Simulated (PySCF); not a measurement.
## Atomic calculation for Rb²³⁺

- system: Rb²³⁺, configuration 1s2 2s2 2p6 3s2 3p2, multiplicity 3.
- method: unrestricted PBE0, even-tempered 18s12p5d4f, spin-free X2C-1e, Gaussian nucleus (PySCF)

**Results in brief**

- outcome: converged
- total energy: −2641.5512 hartree
- ⟨S²⟩: 2.001
- ⟨L²⟩: 2.00
- SCF iterations: 5
- hardware: 1 CPU thread, shared host
- CPU time: 1.3 s (integrals apart)

**Input file**
```python
from pyscf import gto, scf, dft, mp, cc
mol = gto.M(atom="Rb 0 0 0", charge=23, spin=2, symmetry="D2h",
            basis=gto.etbs([(0, 18, 2.5, 2.5), (1, 12, 3.2, 2.5), (2, 5, 14, 2.7), (3, 4, 22, 2.7)]),
            nucmod="G")
mf = dft.UKS(mol, xc="PBE0").sfx2c1e()
mf.irrep_nelec = {'Ag': (3, 3), 'B1u': (2, 1), 'B2u': (2, 1), 'B3u': (1, 1)}
mf.kernel()
```

The script is an equivalent of what the driver set up; the driver started from orbitals of its own, so the log can be shorter than this script's would be, and it computed the properties (radii, ⟨L²⟩, response) afterwards. It held the occupations shell by shell, which the script's counts by irreducible representation don't always enforce.

**Output (extracts)**
```
damping factor = 0
level_shift factor = 0
DIIS = <class 'pyscf.scf.diis.CDIIS'>
diis_start_cycle = 1
diis_space = 10
diis_damp = 0
SCF conv_tol = 1e-09
SCF conv_tol_grad = None
number electrons alpha = 8  beta = 6
XC functionals = PBE0
    C. Adamo and V. Barone.,  J. Chem. Phys. 110, 6158 (1999)
    M. Ernzerhof and G. E. Scuseria.,  J. Chem. Phys. 110, 5029 (1999)
cycle= 1 E= -2641.55111806166  delta_E= -0.00833  |g|= 0.0236  |ddm|= 0.0447
cycle= 2 E= -2641.55115463876  delta_E= -3.66e-05  |g|= 0.00245  |ddm|= 0.00377
cycle= 3 E= -2641.55115512291  delta_E= -4.84e-07  |g|= 0.000188  |ddm|= 0.000462
cycle= 4 E= -2641.55115512425  delta_E= -1.34e-09  |g|= 8.89e-06  |ddm|= 2.38e-05
cycle= 5 E= -2641.55115512425  delta_E= 1.36e-12  |g|= 8.04e-08  |ddm|= 7.22e-07
converged SCF energy = -2641.55115512425  <S^2> = 2.0006651  2S+1 = 3.0004434
```

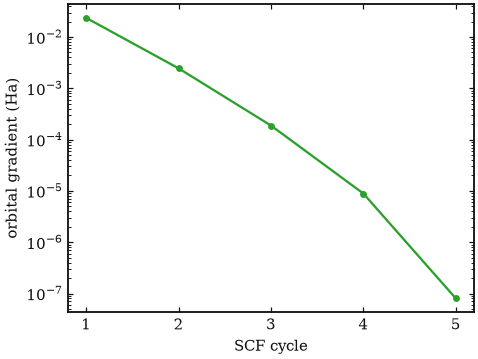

Convergence: orbital gradient against the SCF cycle. The residual falls at every step. It goes from 0.024 to 8.0×10⁻⁸ in 5 steps.

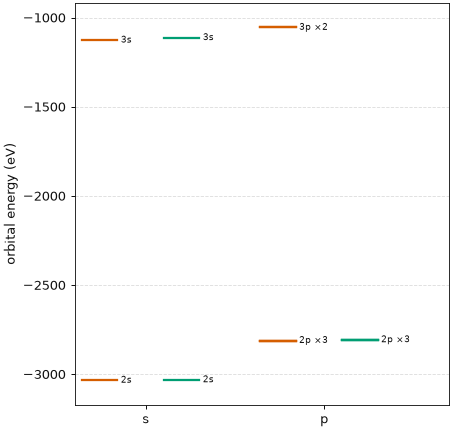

Orbital energies of the mean field, from the top down to −3034 eV, by angular momentum, α spin at the left of each column and β at the right; ×n counts the orbitals under one label. The highest filled orbital is 3p α at −1055 eV, the lowest empty one p α at −1042 eV.
